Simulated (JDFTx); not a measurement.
Run report: TaH2NOF2, single-point calculation

TaH2NOF2 (7 atoms in the cell), computed with Kohn-Sham DFT of a periodic cell, PW91, PseudoDojo-SR-PBE-0.5-standard, no spin polarisation (JDFTx 1.7.0 (patched build)).

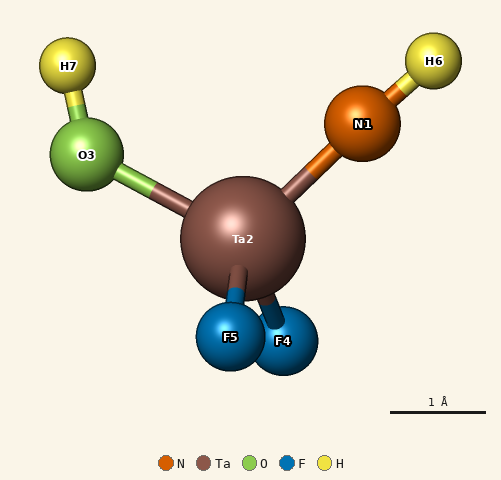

*The structure (ball-and-stick view of the molecule without its box, seen at a tilt; atoms are numbered from 1 in the order of the input). An atom can appear more than once, as a periodic image.*

Results in brief

```json
{"quantity": "outcome", "value": "converged"}
{"quantity": "electrons treated", "value": "40"}
{"quantity": "free energy", "value": "−3662.4900 eV"}
{"quantity": "gap on the k-point mesh", "value": "5.14 eV"}
{"quantity": "largest force (length of the vector)", "value": "0.262 eV/Å"}
{"quantity": "dipole moment", "value": "2.33 D"}
{"quantity": "hardware", "value": "1 thread of Arm Neoverse V2, 112 GiB of memory available, shared host"}
{"quantity": "wall time", "value": "6.3 min"}
{"quantity": "peak memory", "value": "1.4 GiB"}
```

Remarks

Notes on the run: WARNING: the partial cores' own exchange and correlation, taken off the total, pulls at atoms by up to 1.3e-03 Eh/a0. Points of doubt noted for this run: forces on coarse density grid. Spin–orbit coupling is left out, which matters for Ta.

Input
```
lattice \
   22.6767134955     0.0000000000     0.0000000000 \
    0.0000000000    22.6767134955     0.0000000000 \
    0.0000000000     0.0000000000    24.5664396201
coords-type Lattice
ion N      0.4260875000     0.5714125000     0.5753192300 1
ion Ta     0.4866625000     0.4768958300     0.4883884600 1
ion O      0.6001291700     0.3969208300     0.5576730800 1
ion F      0.3765958300     0.3769625000     0.4419576900 1
ion F      0.5492625000     0.5568041700     0.3778884600 1
ion H      0.3892625000     0.6265375000     0.6225961500 1
ion H      0.6255708300     0.4016125000     0.6273423100 1

ion-species pseudo/N.upf
ion-species pseudo/Ta.upf
ion-species pseudo/O.upf
ion-species pseudo/F.upf
ion-species pseudo/H.upf
elec-cutoff 42
elec-ex-corr gga-PW91
kpoint-folding 1 1 1
elec-n-bands 27
electronic-minimize nIterations 100 energyDiffThreshold 1e-07
coulomb-interaction Isolated
coulomb-truncation-embed 0.501083 0.501750 0.502615
core-overlap-check none
converge-empty-states yes
forces-output-coords Cartesian

dump-name run.$VAR
dump End Ecomponents EigStats BandEigs Kpoints Forces Dipole
```

Command:
```bash
jdftx -c 1 -i TaH2NOF2.in -o TaH2NOF2.out
```

Output
```
*************** JDFTx 1.7.0 (patched build) ***************

Input parsed successfully to the following command list (including defaults):
[... the input with its defaults ...]

---------- Setting up symmetries ----------

Found 16 point-group symmetries of the bravais lattice
Found 1 space-group symmetries with basis
Applied RMS atom displacement 0 bohrs to make symmetries exact.

---------- Initializing the Grid ----------
R =
[      22.6767            0            0  ]
[            0      22.6767            0  ]
[            0            0      24.5664  ]
unit cell volume = 12632.9
G =
[   0.277077          0          0  ]
[          0   0.277077          0  ]
[          0          0   0.255763  ]
Minimum fftbox size, Smin = [  136  136  144  ]
Chosen fftbox size, S = [  140  140  144  ]

---------- Exchange Correlation functional ----------
Initalized PW91 GGA exchange.
Initalized PW91 GGA correlation.

---------- Setting up pseudopotentials ----------
Width of ionic core gaussian charges (only for fluid interactions / plotting) set to 0

Reading pseudopotential file 'pseudo/N.upf':
  'N' pseudopotential, 'PBE' functional
  Generated using ONCVPSP code by D. R. Hamann
  5 valence electrons, 2 orbitals, 4 projectors, 1001 radial grid points, with lMax = 1
    2S    l: 0   occupation:  2.0   eigenvalue: -0.682907
    2P    l: 1   occupation:  3.0   eigenvalue: -0.260548
  Core radius for overlap checks: 1.31 bohrs.

Reading pseudopotential file 'pseudo/Ta.upf':
  'Ta' pseudopotential, 'PBE' functional
  Generated using ONCVPSP code by D. R. Hamann
  13 valence electrons, 4 orbitals, 8 projectors, 1001 radial grid points, with lMax = 3
    5S    l: 0   occupation:  2.0   eigenvalue: -2.682802
    5P    l: 1   occupation:  6.0   eigenvalue: -1.447891
    5D    l: 2   occupation:  3.0   eigenvalue: -0.131962
    6S    l: 0   occupation:  2.0   eigenvalue: -0.200010
  Core radius for overlap checks: 2.22 bohrs.

Reading pseudopotential file 'pseudo/O.upf':
  'O' pseudopotential, 'PBE' functional
  Generated using ONCVPSP code by D. R. Hamann
  6 valence electrons, 2 orbitals, 5 projectors, 936 radial grid points, with lMax = 2
    2S    l: 0   occupation:  2.0   eigenvalue: -0.880572
    2P    l: 1   occupation:  4.0   eigenvalue: -0.331869
  Core radius for overlap checks: 1.39 bohrs.

Reading pseudopotential file 'pseudo/F.upf':
  'F' pseudopotential, 'PBE' functional
  Generated using ONCVPSP code by D. R. Hamann
  7 valence electrons, 2 orbitals, 5 projectors, 832 radial grid points, with lMax = 2
    2S    l: 0   occupation:  2.0   eigenvalue: -1.098789
    2P    l: 1   occupation:  5.0   eigenvalue: -0.408344
  Core radius for overlap checks: 1.56 bohrs.

Reading pseudopotential file 'pseudo/H.upf':
  'H' pseudopotential, 'PBE' functional
  Generated using ONCVPSP code by D. R. Hamann
  1 valence electrons, 1 orbitals, 3 projectors, 1001 radial grid points, with lMax = 1
    1S    l: 0   occupation:  1.0   eigenvalue: -0.238602
  Core radius for overlap checks: 0.96 bohrs.

Initialized 5 species with 7 total atoms.

Folded 1 k-points by 1x1x1 to 1 k-points.

---------- Setting up k-points, bands, fillings ----------
No reducable k-points.
Computing the number of bands and number of electrons
Calculating initial fillings.
Turning on subspace rotations due to non-scalar fillings.
nElectrons:  40.000000   nBands: 27   nStates: 1

----- Setting up reduced wavefunction bases (one per k-point) -----
average nbasis = 164175.000 , ideal nbasis = 164236.764

---------- Setting up coulomb interaction ----------
Setting up double-sized grid for truncated Coulomb potentials:
R =
[      45.3534            0            0  ]
[            0      45.3534            0  ]
[            0            0      49.1329  ]
unit cell volume = 101063
G =
[   0.138538          0          0  ]
[          0   0.138538          0  ]
[          0          0   0.127881  ]
Chosen fftbox size, S = [  280  280  288  ]
Integer grid location selected as the embedding center:
   Grid: [  70  70  72  ]
   Lattice: [  0.501083  0.50175  0.502615  ]
   Cartesian: [  11.3629  11.378  12.3475  ]
Constructing Wigner-Seitz cell: 6 faces (6 quadrilaterals, 0 hexagons)
Range-separation parameter for embedded mesh potentials due to point charges: 0.521075 bohrs.
Constructing Wigner-Seitz cell: 6 faces (6 quadrilaterals, 0 hexagons)
Gaussian width for range separation: 2.38943 bohrs.
FFT grid for long-range part: [ 280 280 288 ].
Planning fourier transform ... Done.
Computing truncated long-range part in real space ... Done.
Adding short-range part in reciprocal space ... Done.

---------- Allocating electronic variables ----------
Initializing wave functions:  linear combination of atomic orbitals
N pseudo-atom occupations:   s ( 2 )  p ( 3 )
Ta pseudo-atom occupations:   s ( 2 2 )  p ( 6 )  d ( 3 )
O pseudo-atom occupations:   s ( 2 )  p ( 4 )
F pseudo-atom occupations:   s ( 2 )  p ( 5 )
H pseudo-atom occupations:   s ( 1 )
	FillingsUpdate:  mu: -0.166717362  nElectrons: 40.000000
LCAOMinimize: Iter:   0  Etot: -133.7591248286897212  |grad|_K:  4.995e-02  alpha:  1.000e+00
	FillingsUpdate:  mu: -0.148755161  nElectrons: 40.000000
LCAOMinimize: Iter:   1  Etot: -134.0855275275833094  |grad|_K:  3.342e-02  alpha:  1.641e-01  linmin: -4.092e-01  cgtest:  8.207e-01
LCAOMinimize: Encountered beta<0, resetting CG.
[... 4 lines of inner loops ...]
LCAOMinimize: 	Step failed: resetting search direction.
	FillingsUpdate:  mu: -0.074364337  nElectrons: 40.000000
LCAOMinimize: Iter:   3  Etot: -134.1907041121149007  |grad|_K:  2.939e-02  alpha:  0.000e+00
LCAOMinimize: None of the convergence criteria satisfied after 3 iterations.

-------- Electronic minimization -----------
ElecMinimize: Iter:   0  Etot: -134.190704112114616  |grad|_K:  3.673e-04  alpha:  1.000e+00
	SubspaceRotationAdjust: set factor to 1.13
ElecMinimize: Iter:   1  Etot: -134.486955787490103  |grad|_K:  1.695e-04  alpha:  5.005e-01  linmin:  3.648e-04
	SubspaceRotationAdjust: set factor to 1.36
ElecMinimize: Iter:   2  Etot: -134.552079655570878  |grad|_K:  1.125e-04  alpha:  5.159e-01  linmin: -5.812e-05
	SubspaceRotationAdjust: set factor to 1.57
ElecMinimize: Iter:   3  Etot: -134.576709310983290  |grad|_K:  7.039e-05  alpha:  4.374e-01  linmin:  2.379e-05
	SubspaceRotationAdjust: set factor to 1.73
ElecMinimize: Iter:   4  Etot: -134.587823559432366  |grad|_K:  4.221e-05  alpha:  5.067e-01  linmin:  1.863e-05
	SubspaceRotationAdjust: set factor to 1.92
ElecMinimize: Iter:   5  Etot: -134.591554353224439  |grad|_K:  2.647e-05  alpha:  4.730e-01  linmin:  2.732e-05
	SubspaceRotationAdjust: set factor to 2.11
ElecMinimize: Iter:   6  Etot: -134.592886148055186  |grad|_K:  1.870e-05  alpha:  4.296e-01  linmin:  2.300e-05
	SubspaceRotationAdjust: set factor to 2.43
ElecMinimize: Iter:   7  Etot: -134.593491445654195  |grad|_K:  1.218e-05  alpha:  3.912e-01  linmin:  1.319e-05
	SubspaceRotationAdjust: set factor to 2.72
ElecMinimize: Iter:   8  Etot: -134.593797202159124  |grad|_K:  8.715e-06  alpha:  4.659e-01  linmin:  1.728e-05
	SubspaceRotationAdjust: set factor to 2.85
ElecMinimize: Iter:   9  Etot: -134.593924064975738  |grad|_K:  5.513e-06  alpha:  3.773e-01  linmin:  4.704e-06
	SubspaceRotationAdjust: set factor to 2.76
ElecMinimize: Iter:  10  Etot: -134.593985300893905  |grad|_K:  3.455e-06  alpha:  4.547e-01  linmin:  1.910e-06
	SubspaceRotationAdjust: set factor to 2.18
ElecMinimize: Iter:  11  Etot: -134.594006627729897  |grad|_K:  2.686e-06  alpha:  4.030e-01  linmin: -5.218e-06
	SubspaceRotationAdjust: set factor to 1.41
ElecMinimize: Iter:  12  Etot: -134.594016273815242  |grad|_K:  1.728e-06  alpha:  3.016e-01  linmin: -3.569e-06
	SubspaceRotationAdjust: set factor to 1.54
ElecMinimize: Iter:  13  Etot: -134.594021714246423  |grad|_K:  1.152e-06  alpha:  4.109e-01  linmin: -9.674e-06
	SubspaceRotationAdjust: set factor to 1.61
ElecMinimize: Iter:  14  Etot: -134.594024229420597  |grad|_K:  8.108e-07  alpha:  4.272e-01  linmin: -7.288e-06
	SubspaceRotationAdjust: set factor to 1.62
ElecMinimize: Iter:  15  Etot: -134.594025522491336  |grad|_K:  5.774e-07  alpha:  4.436e-01  linmin: -4.795e-06
	SubspaceRotationAdjust: set factor to 1.9
ElecMinimize: Iter:  16  Etot: -134.594026171311441  |grad|_K:  4.248e-07  alpha:  4.389e-01  linmin: -3.742e-06
	SubspaceRotationAdjust: set factor to 1.87
ElecMinimize: Iter:  17  Etot: -134.594026490652084  |grad|_K:  2.923e-07  alpha:  3.991e-01  linmin: -2.104e-06
	SubspaceRotationAdjust: set factor to 2.07
ElecMinimize: Iter:  18  Etot: -134.594026657076654  |grad|_K:  1.910e-07  alpha:  4.392e-01  linmin: -1.584e-06
	SubspaceRotationAdjust: set factor to 2.16
ElecMinimize: Iter:  19  Etot: -134.594026727683058  |grad|_K:  1.343e-07  alpha:  4.367e-01  linmin:  2.373e-07
	SubspaceRotationAdjust: set factor to 2.03
ElecMinimize: Iter:  20  Etot: -134.594026758817165  |grad|_K:  8.836e-08  alpha:  3.893e-01  linmin:  1.692e-06
ElecMinimize: Converged (|Delta Etot|<1.000000e-07 for 2 iters).
Setting wave functions to eigenvectors of Hamiltonian
Converging empty states (this may take a while): |deigs|: 1.879e-03
WARNING: the partial cores' own exchange and correlation, taken off the total, pulls at atoms by up to 1.3e-03 Eh/a0
   and adds -0.001 GPa to the pressure: cores overlap, or the grid is coarse for them. See exc-core.

# Ionic positions in lattice coordinates:
ion N   0.426087500000000   0.571412500000000   0.575319230000000 1
ion Ta   0.486662500000000   0.476895830000000   0.488388460000000 1
ion O   0.600129170000000   0.396920830000000   0.557673080000000 1
ion F   0.376595830000000   0.376962500000000   0.441957690000000 1
ion F   0.549262500000000   0.556804170000000   0.377888460000000 1
ion H   0.389262500000000   0.626537500000000   0.622596150000000 1
ion H   0.625570830000000   0.401612500000000   0.627342310000000 1

# Forces in Cartesian coordinates:
force N  -0.000395691201368   0.001173295071266   0.001794268788202 1
force Ta   0.002053901093101  -0.003031084620519  -0.002940147847746 1
force O   0.000305973827167  -0.002297066921900  -0.003938714246198 1
force F  -0.000545126022941  -0.000192330088752  -0.001176887930953 1
force F   0.000961774964577   0.001105260887923  -0.000382056641400 1
force H  -0.002058101511976   0.003009560026939   0.002677756320969 1
force H   0.001223314288953   0.000716367457658   0.004897435693415 1

# Energy components:
   Eewald =      149.8104993262244591
       EH =      259.5286133501265908
     Eloc =     -582.5832812419122320
      Enl =       -4.2688367749012768
      Exc =      -33.8763174700376126
 Exc_core =        8.2238976703390190
       KE =       68.5713983813438404
-------------------------------------
     Etot =     -134.5940267588171650

IonicMinimize: Iter:   0  Etot: -134.594026758817165  |grad|_K:  2.156e-03
IonicMinimize: None of the convergence criteria satisfied after 0 iterations.

#--- Lowdin population analysis ---
# oxidation-state N -0.668
# oxidation-state Ta +1.699
# oxidation-state O -0.674
# oxidation-state F -0.427 -0.427
# oxidation-state H +0.333 +0.442

Dumping 'run.eigStats' ...
	eMin: -2.714147 at state 0 ( [ +0.000000 +0.000000 +0.000000 ] spin 0 )
	HOMO: -0.254362 at state 0 ( [ +0.000000 +0.000000 +0.000000 ] spin 0 )
	mu  : -0.099515
	LUMO: -0.065567 at state 0 ( [ +0.000000 +0.000000 +0.000000 ] spin 0 )
	eMax: -0.001978 at state 0 ( [ +0.000000 +0.000000 +0.000000 ] spin 0 )
	HOMO-LUMO gap: +0.188795
	Optical gap  : +0.188795 at state 0 ( [ +0.000000 +0.000000 +0.000000 ] spin 0 )
Done!
```

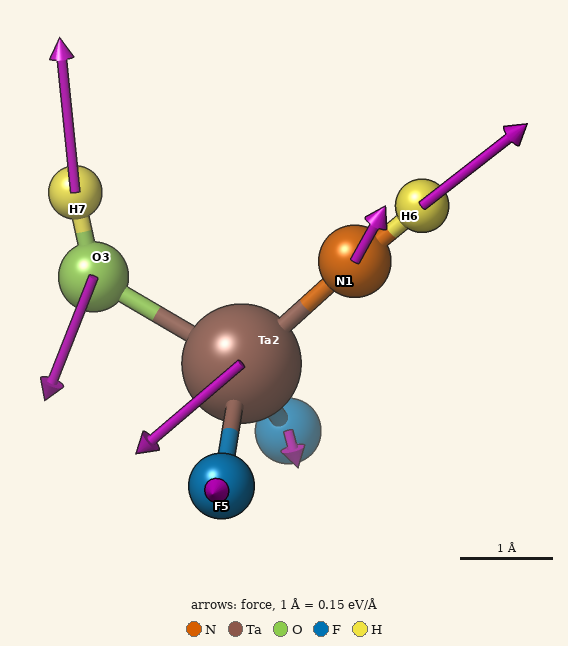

*Forces on the atoms as pink arrows (ball-and-stick view of the molecule without its box, seen at a tilt; atoms are numbered from 1 in the order of the input).*

The largest act on H7 (0.26 eV/Å); Ta2 (0.24 eV/Å); O3 (0.23 eV/Å); H6 (0.23 eV/Å), among others. The geometry is not a stationary point of this energy.
